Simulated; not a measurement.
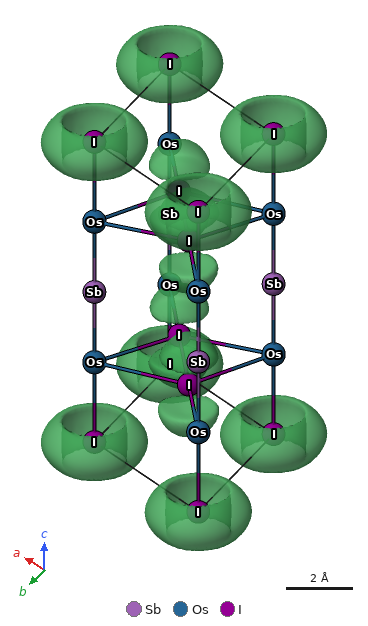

SbOs2I5. Isosurface of the ELF at 0.7 (green), seen at an oblique angle. Only the valence region is drawn (cores and ρ < 0.01 e/Å³ removed). Sticks mark near contacts.

Space group P6/mmm; a structure generated by program, which may or may not match a known phase; computed without spin polarisation.

Method: DFT PBE, scalar-relativistic, plane waves, PAW.

Core electrons are frozen (PAW), and the valence fields are smoothed inside the atomic spheres.

```xyz
8
Lattice="5.4548 0.0000 0.0000 -2.7274 4.7240 0.0000 0.0000 0.0000 10.3427" Properties=species:S:1:pos:R:3 pbc="T T T"
Sb    0.0000    0.0000    5.1713
Os    0.0000    0.0000    7.5952
Os    0.0000    0.0000    2.7474
I     0.0000    3.1494    2.6874
I     2.7274    1.5747    2.6874
I     2.7274    1.5747    7.6552
I     0.0000    3.1494    7.6552
I     0.0000    0.0000    0.0000
```

> Identify the bonds, lone pairs and shells in this picture.

The ELF exceeds this value in eight lobes on I, pointing away from the bonds (lone pairs) and one region wrapped around I (its valence shell), counted in one cell of 8 atoms. Regions shared between cells count once.

Values along some short contacts:
Sb–Os (2.42 Å): the ELF is about 0.40 at the midpoint. Os–I (2.75 Å): the ELF is about 0.40 at the midpoint and 0.15 at its lowest between the atoms.

Time and hardware: the PBE single point behind this (8 atoms in its input) took 4.3 min of wall time on one thread of AMD EPYC 7B13 (Zen 3), with a peak memory of 1.9 GiB. The command was `dft run input.yaml --threads 1 --pin off --max-ram 2560MiB --backend cpu --events-out ev --progress --plain --runs-dir out`. The host was shared, and the program was a development build.
